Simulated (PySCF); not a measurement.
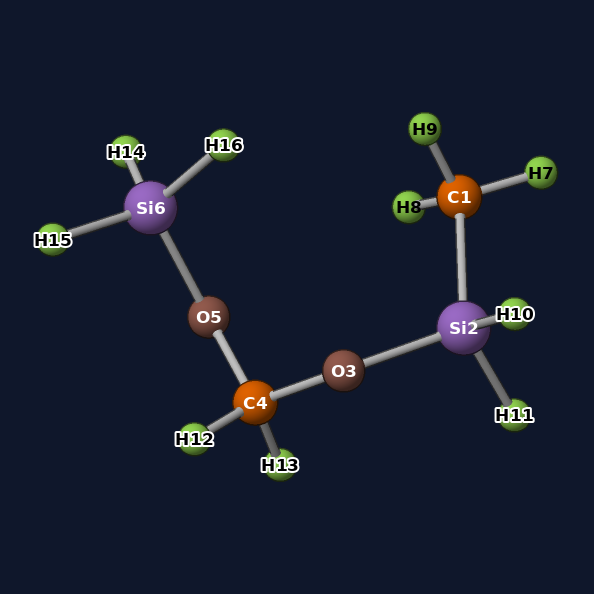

The questions are on isotropic NMR shieldings of the O atoms. The geometry was computed by an optimisation with GFN2-xTB. No frequency run is at hand to confirm it as a minimum. Method: GIAO PBE0/pcSseg-1 NMR shielding, non-relativistic, gas phase (PySCF 2.14.0).

Give the isotropic NMR shieldings of the O atoms atom by atom.

| atom | σ (ppm) |
| --- | --- |
| O3 | 260.3 |
| O5 | 272.4 |

The geometry is semi-empirical. Around Si such bond lengths and angles can be off by a tenth of an ångström or more and by several degrees, and values that hang on the shape move with them.

The PBE0/pcSseg-1 NMR shielding run behind this (16 atoms in its input) took 24 s (wall time) on one thread of Arm Neoverse V1, with a peak memory of 0.75 GiB. The host was shared with other jobs.
